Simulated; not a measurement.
**Run report: ZnSe$_{3}$, single-point calculation**

The run: single-point calculation of ZnSe$_{3}$ (Pm-3m, 4 atoms in the cell). Method and program: DFT PBE, scalar-relativistic, plane waves, PAW, no spin polarisation.

The structure was made by swapping elements on the sites of another compound; it need not be a known phase. It belongs to a series of runs on one base structure; here: Cu3Au (L1_2) type (Pm-3m, No. 221). Figures and captions count atoms from 1; the log counts them from 0 in places.

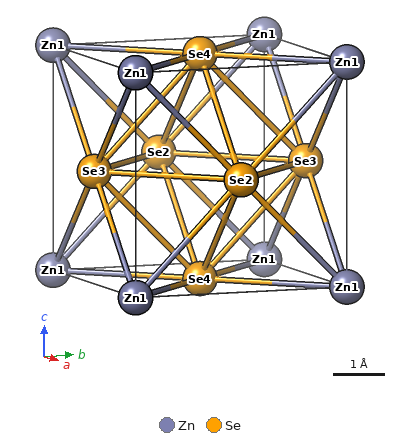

The structure (ball-and-stick view of the cell of the calculation, seen slightly off an axis; atoms are numbered from 1 in the order of the input).

Key numbers:

```tsv
quantity	value
outcome	converged
space group (tolerance 0.01 Å)	Pm-3m (221)
electrons treated	60
free energy	−19724.0575 eV
Fermi energy	8.653 eV
gap on the k-point mesh	none (metallic)
pressure	−5.24 GPa
largest force (length of the vector)	under 0.001 eV/Å
hardware	1 thread of Arm Neoverse V2, 24 GiB of memory available, shared host
wall time	1.8 s
peak memory	0.33 GiB
```

Remarks:

The cell is under a tension of 5.2 GPa at this level, so it is not at its equilibrium volume.

Input:
```yaml
crystal:
  lattice:
    - [4.4872842384, 0.0, 0.0]
    - [0.0, 4.4872842384, 0.0]
    - [0.0, 0.0, 4.4872842384]
  atoms:
    - { symbol: Zn, position: [0.0, 0.0, 0.0] }
    - { symbol: Se, position: [0.0, 0.5, 0.5] }
    - { symbol: Se, position: [0.5, 0.0, 0.5] }
    - { symbol: Se, position: [0.5, 0.5, 0.0] }
basis:
  ecutwfc: 420
kpoints:
  mp_grid: { grid: [4, 4, 4] }
hamiltonian:
  xc: pbe
scf:
  occupations: { method: gaussian, width: 0.1 }
  lower_state_search: "off"
output:
  forces: true
  stress: true
  eigenvalues: true
```

Run as:
```bash
dft run input.yaml --threads 1 --pin off --max-ram 2560MiB --backend cpu --events-out ev --progress --plain --runs-dir out
```

Output:
```
Engine: dft, aarch64-unknown-linux-gnu
Pseudopotentials: kind: paw
Pseudopotential: Zn, paw, valence charge 12, recommended cutoff 420 eV (normal), Zn.paw
Pseudopotential: Se, paw, valence charge 16, recommended cutoff 420 eV (normal), Se.paw
Functional definition: PBE
  parameter kappa = 0.804
  parameter beta = 0.06672455060314922
  exchange = pbe_x(kappa = kappa, mu = beta*pi^2/3)
  correlation = pbe_c(beta = beta)
Crystal: 4 atoms, lattice volume = 90.355 Å³
Basis set: ecut = 420 eV, 1791 PW (Γ), exchange–correlation on 60×60×60 points (8 copies of the dense FFT grid, shifted against one another)
Bands: 36, of which v1, the nominal top of the filled ones, is band 30 counted from 1 (29 counted from 0)
Symmetry: 48 space group operations
Space group: Pm-3m (ITA 221), of the structure as read, at distance tolerance 4.5e-5 Å
k-points: 10 of 64
Non-local potential: Zn, projectors of the file, l = 0: 2, l = 1: 2, l = 2: 3, l = 3: 1
Non-local potential: Se, projectors of the file, l = 0: 2, l = 1: 2, l = 2: 3, l = 3: 1
PAW form: soft (Blöchl's): semilocal exchange-correlation on the pseudo side does not see the compensation charge
PAW one-centre angular grid: Zn, 590 points (default); XC on 64 Gauss nodes
PAW one-centre angular grid: Se, 590 points (default); XC on 64 Gauss nodes
Initial density: superposition of atomic densities (neutral atoms: chi_scale 0, normalization atom), corrected by the library's trained network
Initial wavefunctions: pseudopotential atomic-orbital guess
Functional: x = pbe(κ = 0.804, μ = 0.2195149727645171), c = pbe(β = 0.06672455060314922)
SCF iter   1: F=—  HF=-19724.060855 eV  |F-HF|=—  |Δ(HF+E_count)|=         —  Δρ=2.42e-3  dr2=1.29e-2  ethr=1.77e-3  ⟨swp⟩=6.1  Hψ=1342  notcnv=0
preconditioner: auto → Resta (q_TF=auto, 2.548 Å⁻¹)  ε∞=6.4  [insulator: Δε(μ)=0.175 eV  Ē_g=9.187 eV  σ=0.100 eV  W_gap=0.70  n_scr=26 (ndim 8)  ℏωp=21.4 eV  f_vac=0.000  D(μ)=3.18/eV (n_scr^D=26)  ε∞_Penn≈6.4]
SCF iter   2: F=—  HF=-19724.058600 eV  |F-HF|=—  |Δ(HF+E_count)|=   2.25e-3  Δρ=1.73e-3  dr2=5.15e-3  ethr=2.15e-5  ⟨swp⟩=2.0  Hψ=513  notcnv=0
SCF iter   3: F=—  HF=-19724.058236 eV  |F-HF|=—  |Δ(HF+E_count)|=   3.64e-4  Δρ=1.17e-3  dr2=1.47e-3  ethr=8.58e-6  ⟨swp⟩=2.0  Hψ=438  notcnv=0  defer=1
SCF iter   4: F=—  HF=-19724.057640 eV  |F-HF|=—  |Δ(HF+E_count)|=   5.97e-4  Δρ=3.14e-4  dr2=1.31e-4  ethr=2.45e-6  ⟨swp⟩=2.0  Hψ=460  notcnv=0
SCF iter   5: F=—  HF=-19724.057631 eV  |F-HF|=—  |Δ(HF+E_count)|=   8.92e-6  Δρ=1.95e-4  dr2=6.16e-5  ethr=2.18e-7  ⟨swp⟩=3.0  Hψ=665  notcnv=0
SCF iter   6: F=—  HF=-19724.057503 eV  |F-HF|=—  |Δ(HF+E_count)|=   1.28e-4  Δρ=8.34e-5  dr2=8.06e-6  ethr=1.03e-7  ⟨swp⟩=2.9  Hψ=662  notcnv=0
SCF iter   7: F=—  HF=-19724.057502 eV  |F-HF|=—  |Δ(HF+E_count)|=   9.98e-7  Δρ=2.37e-5  dr2=7.47e-7  ethr=1.34e-8  ⟨swp⟩=2.7  Hψ=640  notcnv=0
SCF iter   8: F=-19724.057502 eV  HF=-19724.057502 eV  |F-HF|=1.07e-8  |Δ(HF+E_count)|=   3.78e-8  Δρ=4.64e-6  dr2=4.21e-8  ethr=1.67e-10  ⟨swp⟩=5.2  Hψ=1622  notcnv=0
SCF 1 converged in 8 iterations: F = -19724.057502 eV  dr2 = 4.21e-8
  greatest PAW one-centre occupation: 1.000 electrons in one spin orbital (limit 2), on the Se atom at site 1 (counted from 0), in its partial waves of l = 2
```

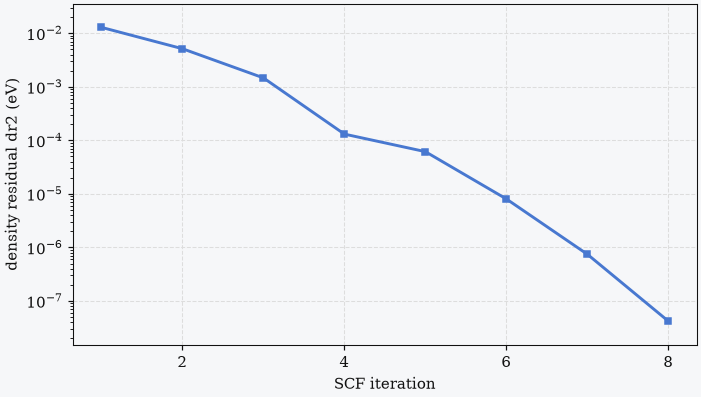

Convergence of the self-consistent field: density residual dr2 against the SCF iteration. The residual falls at every step.

```
SCF converged after 8 iterations
Free energy (F): -19724.057502 eV
Harris-Foulkes:  -19724.057502 eV  (|F-HF|=1.07e-8)
Internal energy: -19724.037326 eV  (E = F + TS)
E sigma→0 (E₀):  -19724.047414 eV
Entropy (-TS):   -0.020176 eV (-5.044 meV/atom)
Fermi energy:    8.653222 eV
--- Per-component energies (eV) ---
  E_band       = -1113.902073
  E_kinetic    = 475.005025
  E_local      = -8382.000409  (includes V_loc(G=0)·N_el)
  E_nonlocal   = -1166.593834
  E_hartree    = 4023.834657
  E_xc         = -443.215007
  E_vxc        = -337.649677  (∫ρ·V_xc dr)
  E_paw        = -7566.905043  (= ΣΔE_a)
  E_vpaw       = 249.665454  (= ΣTr[D̂ρ^β])
  E_aug_tail   = -0.002154  (compensation charges beyond the density's cutoff)
  E_ewald      = -6664.160560
  E_smearing   = -0.020176  (= −TS)
  E_closure    = -0.000000  (closes the sum)
  Σ components = -19724.057502   (vs F -19724.057502, Δ=0.00e0)
--- Forces (eV/Å), atoms counted from 1 ---
  atom   1  Zn     0.00000000    -0.00000000    -0.00000000
  atom   2  Se     0.00000000     0.00000000     0.00000000
  atom   3  Se    -0.00000000    -0.00000000     0.00000000
  atom   4  Se     0.00000000     0.00000000     0.00000000
  max |Σ_I F_I| component: 1.59e-29 eV/Å
--- Stress (GPa, compression-positive) ---
       -5.236886       0.000000      -0.000000
        0.000000      -5.236886       0.000000
        0.000000       0.000000      -5.236886
  P = ⅓ Tr σ = -5.2369 GPa (-52.369 kbar)
--- Band table (eV; the first three rows and the last of 10) ---
  k-point 0: bands = ["-39.7080", "-39.7035", "-39.7035", "-39.6926", "-39.6926", "-39.6926", "-39.6834", "-39.6834", "-39.6834", "-39.6440", "-39.6440", "-39.6430", "-39.6430", "-39.6430", "-39.6394", "-6.1386", "-3.0901", "-3.0901", "2.0147", "2.0147", "2.0147", "2.0373", "2.0373", "3.9407", "3.9407", "3.9407", "6.7602", "7.7707", "7.7707", "7.7707", "9.4132", "9.4132", "9.4132", "14.4929", "14.4929", "14.5519"]
  k-point 1: bands = ["-39.7074", "-39.7041", "-39.7035", "-39.6926", "-39.6912", "-39.6912", "-39.6848", "-39.6848", "-39.6834", "-39.6440", "-39.6434", "-39.6430", "-39.6430", "-39.6430", "-39.6399", "-5.8387", "-3.6442", "-3.0429", "1.9681", "1.9681", "1.9897", "2.0158", "2.0399", "4.1009", "4.3537", "4.3537", "7.2216", "7.2216", "7.2685", "7.2966", "8.9913", "9.1036", "9.1036", "13.6819", "14.8283", "14.8283"]
  k-point 2: bands = ["-39.7065", "-39.7050", "-39.7035", "-39.6926", "-39.6880", "-39.6880", "-39.6880", "-39.6880", "-39.6834", "-39.6440", "-39.6431", "-39.6431", "-39.6431", "-39.6425", "-39.6409", "-5.2856", "-4.4300", "-2.9941", "1.9276", "1.9276", "1.9384", "2.0170", "2.0481", "4.4126", "5.1057", "5.1057", "6.1805", "6.1805", "6.7565", "6.9150", "9.1228", "9.1228", "10.5198", "11.6914", "14.1484", "14.1484"]
  k-point 9: bands = ["-39.7052", "-39.7052", "-39.7052", "-39.6886", "-39.6886", "-39.6886", "-39.6874", "-39.6874", "-39.6874", "-39.6447", "-39.6423", "-39.6423", "-39.6422", "-39.6422", "-39.6422", "-4.0845", "-4.0845", "-4.0845", "2.0448", "2.0448", "2.0719", "2.0719", "2.0719", "2.5230", "3.5182", "3.5182", "3.5182", "6.1700", "9.8922", "9.8922", "9.9618", "9.9618", "9.9618", "16.5120", "16.5120", "16.5120"]
```

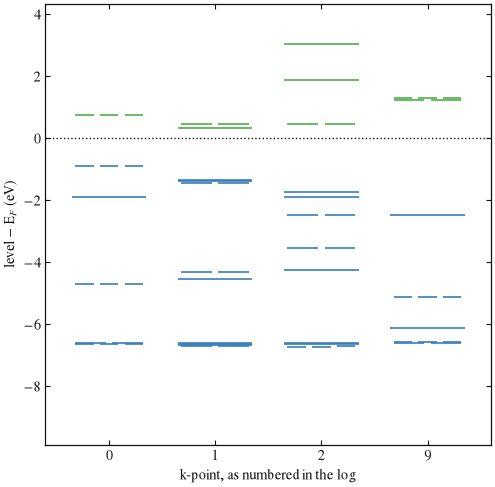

Kohn–Sham levels near the Fermi level (dotted) at the few k-points that the log prints; levels within 0.02 eV of each other stand side by side. The system is metallic on the full mesh.
